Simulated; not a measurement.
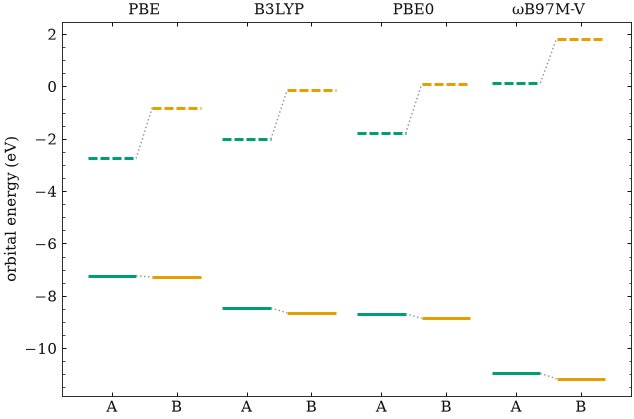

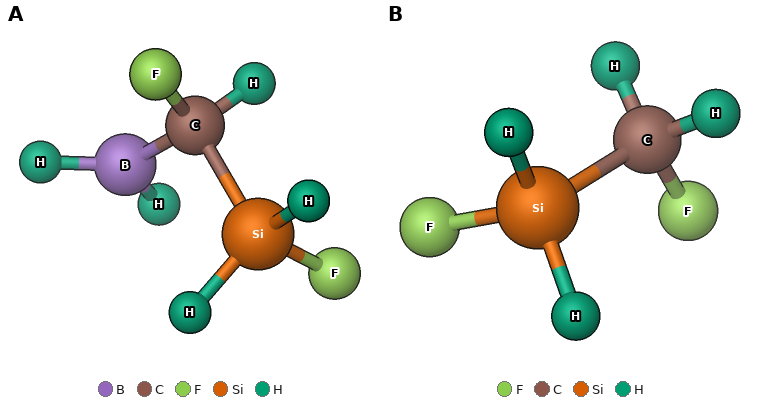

One change: A, CH₅BF₂Si (SMILES B[C@@H](F)[SiH2]F), becomes B, CH₄F₂Si (SMILES FC[SiH2]F). BH₂ on C is replaced by H. HOMO (solid) and LUMO (dashed) computed in def2-TZVPP at PBE0-D4/def2-TZVP geometries, both minima by their frequencies, gas phase. Empty levels above zero depend strongly on the basis.

### What does the change do to HOMO and LUMO?

PBE: the HOMO falls by 0.06 eV, the LUMO rises by 1.94 eV, and the separation goes from 4.48 to 6.48 eV. B3LYP: the HOMO falls by 0.18 eV, the LUMO rises by 1.86 eV, and the separation goes from 6.45 to 8.49 eV. PBE0: the HOMO falls by 0.18 eV, the LUMO rises by 1.89 eV, and the separation goes from 6.89 to 8.95 eV. ωB97M-V: the HOMO falls by 0.21 eV, the LUMO rises by 1.69 eV, and the separation goes from 11.09 to 12.99 eV.

### Do the functionals agree on the effect?

They agree on the direction for both levels; the HOMO shift lies between −0.21 and −0.06 eV and the LUMO shift between 1.69 and 1.94 eV, while the separations themselves differ by up to 6.6 eV between functionals.

Known limits of this run: one conformer of each flexible molecule.
